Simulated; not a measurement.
**Cl$_{3}$HSi···CH$_{4}$: density, localisation and related maps**

The calculation's input:

```
crystal:
  periodic: [false, false, false]
  atoms:
    - {symbol: Si, position_ang: [-0.377861, 0.943284, -1.878156]}
    - {symbol: Cl, position_ang: [1.004759, 2.016387, -0.850478]}
    - {symbol: Cl, position_ang: [0.320787, -0.934656, -2.201572]}
    - {symbol: Cl, position_ang: [-2.101529, 0.853824, -0.810321]}
    - {symbol: H, position_ang: [-0.638368, 1.594803, -3.169195]}
    - {symbol: H, position_ang: [1.304116, -0.608376, 1.323148]}
    - {symbol: C, position_ang: [0.358520, -0.894957, 1.782375]}
    - {symbol: H, position_ang: [-0.252757, -0.006509, 1.937816]}
    - {symbol: H, position_ang: [0.550495, -1.377010, 2.740623]}
    - {symbol: H, position_ang: [-0.168162, -1.586892, 1.125860]}
basis:
  gaussian: {orbitals: def2-TZVPP}
hamiltonian: {xc: pbe0, dispersion: d4}
output: {orbitals: {seedname: orbitals}}
```

Command:

```sh
dft run in.yaml --threads 8 --pin off --events-out ev --progress --plain --max-ram 19148MiB
```

The reactant side of a reaction path; geometry: PBE0-D4/def2-TZVP.

Computed with an electronic-structure code, RKS PBE0-D4/def2-TZVPP.

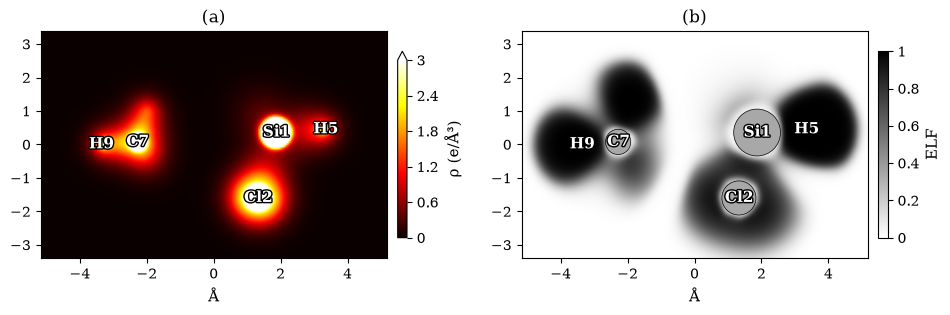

Figure 1. (a) total electron density; (b) ELF on the plane of atoms Cl2, Si1 and H5. Grey discs cover the atomic cores in the ELF map.

Q: What does the map show?

A: The section cuts through Si, Cl, H and C sites.
C7···Si1 (4.16 Å): the density falls to about 0.01 e/Å³ on the way; the ELF dips to about 0 between them; a weak contact between the two molecules.
Si–Cl (2.03 Å): ρ at the midpoint is about 0.96 e/Å³; the ELF peaks at about 0.85 between the atoms; a polar covalent bond.
C–H (1.09 Å): ρ at the midpoint is about 2 e/Å³; the ELF climbs to about 1 towards the hydrogen, as it does in any bond to H (a covalent bond by its length).
Si–H (1.47 Å): the density is about 0.88 e/Å³ at the midpoint; the ELF climbs to about 1 towards the hydrogen.
The ELF also peaks beside Cl2, away from the bonds: lone-pair regions.

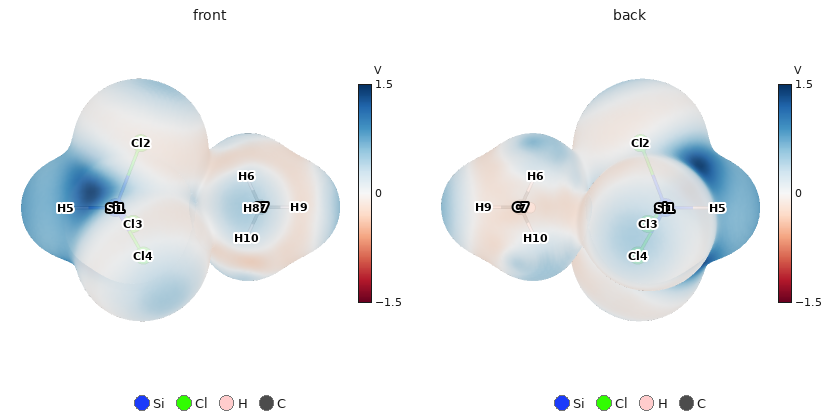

Figure 2. The electrostatic potential painted on the density surface at 0.002 e/bohr³, seen from the front and from behind; red is negative and blue positive.

Q: Describe the electrostatic potential map.

A: The most negative region (about −0.2 V) lies over Cl2, Cl4 and C7, the most positive (about +1.4 V, or +32 kcal/mol for a unit charge) over Si1. Cl2 shows a σ-hole: about +0.5 V, or +12 kcal/mol for a unit charge at the tip opposite its bond, against about 0.0 V on its flanks. Cl3 shows a σ-hole: about +0.5 V, or +12 kcal/mol for a unit charge at the tip opposite its bond, against about 0.0 V on its flanks. Cl4 shows a σ-hole: about +0.5 V, or +12 kcal/mol for a unit charge at the tip opposite its bond, against about 0.0 V on its flanks.

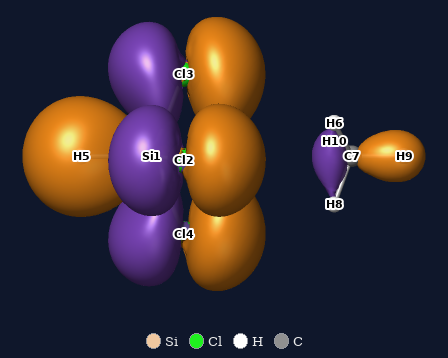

Figure 3. The HOMO−1 at ±0.06 Å⁻³ᐟ² (orange and purple are the two phases), seen from one side.

Q: What is the character of this orbital?

A: It lies mainly on Cl2 (about 20 %), Cl3 (about 20 %), Cl4 (about 20 %), H5 (about 15 %) and Si1 (about 15 %). Its energy is −9.57 eV.

Timing: the PBE0-D4/def2-TZVPP run behind this (10 atoms in its input) took 2.1 s of wall time on 8 threads of Arm Neoverse V2. The host was shared, so the time is rough. The program was a development build.
